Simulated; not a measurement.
# Atoms in BiBr₃

BiBr₃, orthorhombic, space group Amm2 (No. 38); a = 5.578 Å, b = 7.852 Å and c = 8.420 Å. This is the relaxed structure, by PBEsol.

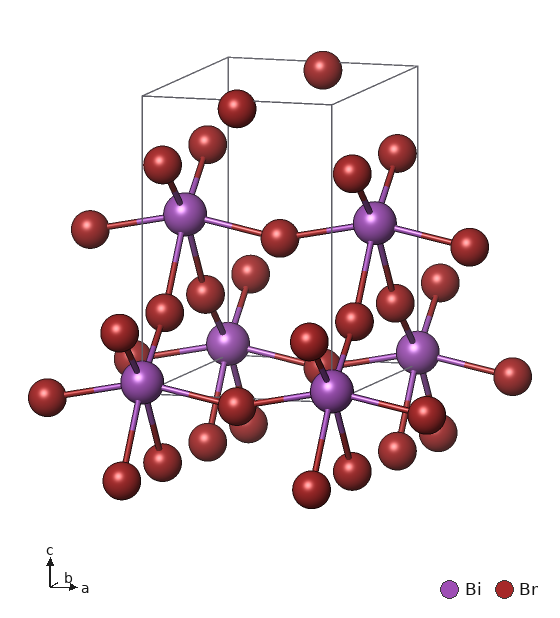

The frame is the conventional cell. Atoms beyond the cell are drawn where they complete the neighbours of those inside.

## Questions

1. How many Br atoms surround each Bi, and how far away?
2. And seen from Br: to which atoms is it bound?
3. Which formula do these two numbers give?

## Answers

1. Six Br, four at 2.66–2.84 Å and two at 3.14 Å.
2. To two Bi.
3. Each Bi has 6 bonds to Br and each Br has 2 to Bi, so there are 6/2 = 3 Br for each Bi: BiBr₃.

This arrangement was built for the calculation; it isn't taken from a measured crystal.

The run (cell relaxation, PBEsol, BiBr3, 4 atoms, k-mesh 6×6×6, cutoff 420 eV) took 1.9 min on 4 threads of Arm Neoverse N1, shared host.
